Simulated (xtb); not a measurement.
Polarizability calculation of CH6ClSbSi

CH6ClSbSi, SMILES [CH3][Sb]([SiH3])[Cl], computed with PTB (xtb 6.7.1 later snapshot).

The geometry comes from this level: PBE0-D4/def2-TZVP.

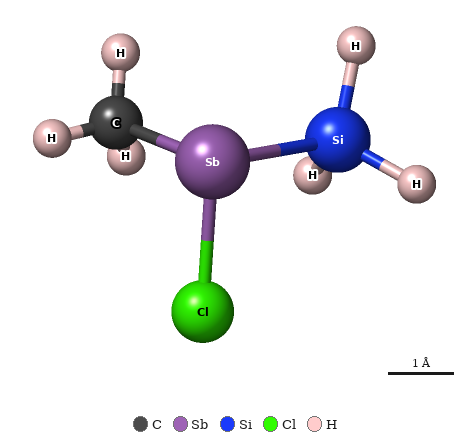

*The input geometry (ball-and-stick view, seen at a tilt). Sticks mark near contacts.*

Input file (mol.xyz):
```
10

C     -0.469000     1.667600    -0.045000
Sb    -0.859000    -0.044000     1.206100
Si     1.011100    -1.444800     0.104400
Cl    -2.517600    -0.971100    -0.217200
H     -0.398200     1.357400    -1.086200
H     -1.282600     2.381900     0.076500
H      0.468500     2.129700     0.271100
H      0.829100    -2.879900     0.441800
H      0.968400    -1.257900    -1.369500
H      2.332600    -0.989900     0.621100
```

Run on 1 thread of Arm Neoverse V2, 24 GiB of memory available, shared host.

Command:
```bash
xtb mol.xyz --ptb --alpha -c 0 > xtb.out
```

The program's output:
```
* xtb version 6.7.1
   ID    Z sym.   atoms
    1    6 C      1
    2   51 Sb     2
    3   14 Si     3
    4   17 Cl     4
    5    1 H      5-10

           -------------------------------------------------
          |                Calculation Setup                |
           -------------------------------------------------

          program call               : xtb mol.xyz --ptb --alpha -c 0
          coordinate file            : mol.xyz
          omp threads                :                     1

           -------------------------------------------------
          |                      P T B                      |
           -------------------------------------------------

                              @@@ @

          ...................................................
          :                      SETUP                      :
          :.................................................:
          :  # atomic orbitals                  82          :
          :  # shells                           38          :
          :  # electrons                        26          :
          :  # open shells                       0          :
          :  max. iterations                     2          :
          :  Hamiltonian                       PTB          :
          :  PC potential                    false          :
          :  electronic temp.          300.0000000     K    :
          :  -> integral cutoff          0.2500000E+02      :
          :  verbosity level                     2          :
          ...................................................

          --- Calculation progress: ---
              1st iteration...
              2nd iteration...
          --- Two-step SCF done. ---

           -------------------------------------------------
          |                Property Printout                |
           -------------------------------------------------

    * Orbital Energies and Occupations

         #    Occupation            Energy/Eh            Energy/eV
      -------------------------------------------------------------
         1        2.0000           -0.9928435             -27.0166
         2        2.0000           -0.8551782             -23.2706
         3        2.0000           -0.7561621             -20.5762
         4        2.0000           -0.6528309             -17.7644
         5        2.0000           -0.5236347             -14.2488
         6        2.0000           -0.5207967             -14.1716
         7        2.0000           -0.4778132             -13.0020
         8        2.0000           -0.4490660             -12.2197
         9        2.0000           -0.4427853             -12.0488
        10        2.0000           -0.4167888             -11.3414
        11        2.0000           -0.4097172             -11.1490
        12        2.0000           -0.3867322             -10.5235
        13        2.0000           -0.3602050              -9.8017 (HOMO)
        14                          0.0922555               2.5104 (LUMO)
        15                          0.1224467               3.3319
        16                          0.1733595               4.7174
        17                          0.1894853               5.1562
        18                          0.1950007               5.3062
        19                          0.2277421               6.1972
        20                          0.2345359               6.3820
        21                          0.2579931               7.0203
        22                          0.2622919               7.1373
        23                          0.2854985               7.7688
        24                          0.2959253               8.0525
       ...                                ...                  ...
        82                        120.5286609            3279.7518
      -------------------------------------------------------------
                  HL-Gap            0.4524605 Eh           12.3121 eV
             Fermi-level            0.0000000 Eh            0.0000 eV

    * Atomic partial charges (q)     Shell populations (p)
    ------------------------------------------------------------------------------------
      #  sym   q                     1          2          3          4          5
    ------------------------------------------------------------------------------------
      1  C    -0.29072               0.56998    0.29684    2.19402    1.07082    0.15906
      2  Sb    0.43324               1.02921    0.47287    1.96789    0.74808    0.34871
      3  Si    0.27896               0.71926    0.22425    1.95966    0.59231    0.22556
      4  Cl   -0.23747               1.32557    0.54368    4.05676    1.27918    0.03228
      5  H     0.01944               0.67080    0.15245    0.15731
      6  H     0.02323               0.67492    0.14430    0.15755
      7  H     0.02471               0.67154    0.14684    0.15691
      8  H    -0.08322               0.76669    0.24231    0.07422
      9  H    -0.08390               0.76189    0.24705    0.07496
     10  H    -0.08426               0.76708    0.24281    0.07438
    ------------------------------------------------------------------------------------
      total:   0.00000

Wiberg/Mayer (AO) data.
largest (>0.10) Wiberg bond orders for each atom

 ---------------------------------------------------------------------------
     #   Z sym  total        # sym  WBO       # sym  WBO       # sym  WBO
 ---------------------------------------------------------------------------
     1   6      4.020 --     7      1.003     6      1.002     5      0.994
                             2      0.991
     2  51      2.824 --     1      0.991     4      0.859     3      0.816
     3  14      3.689 --     8      0.973    10      0.965     9      0.955
                             2      0.816
     4  17      0.924 --     2      0.859
     5   1      1.069 --     1      0.994
     6   1      1.046 --     1      1.002
     7   1      1.066 --     1      1.003
     8   1      1.051 --     3      0.973
     9   1      1.061 --     3      0.955
    10   1      1.051 --     3      0.965
 ---------------------------------------------------------------------------

Topologies differ in total number of bonds
Writing topology from bond orders to xtbtopo.mol

 --------------------------------------
    Molecular dipole moment (a.u.)
    X        Y        Z
 --------------------------------------
    0.8128   0.5572   0.4394
 --------------------------------------
    Total dipole moment (a.u. / Debye):
    1.0790   2.7426

 --------------------------------------
    Molecular quadrupole tensor: (a.u.)
         X         Y         Z
    X   -4.1912
    Y   -6.4273    2.3983
    Z   -1.8344   -0.2972    1.7929

 --------------------------------------
    Numerical polarizability tensor: (a.u.)
         X         Y         Z
    X   92.4668   -1.0457    1.4230
    Y   -1.0457   87.8748    3.0036
    Z    1.4230    3.0036   73.6422
 --------------------------------------
    Total isotropic dipole polarizability (a.u. / Å³):
   84.6613  12.5455

------------------------------------------------------------------------
------------------------------------------------------------------------
 total:
 *  cpu-time:     0 d,  0 h,  0 min,  0.025 sec
 * ratio c/w:     0.999 speedup
 SCF:
 *  cpu-time:     0 d,  0 h,  0 min,  0.024 sec
 * ratio c/w:     0.999 speedup
```

Standard error:
```
normal termination of xtb
```

Key numbers:

- outcome: converged
- electrons treated: 26
- HOMO: −9.80 eV
- LUMO: 2.51 eV
- dipole moment: 2.74 D
- peak memory: 0.074 GiB
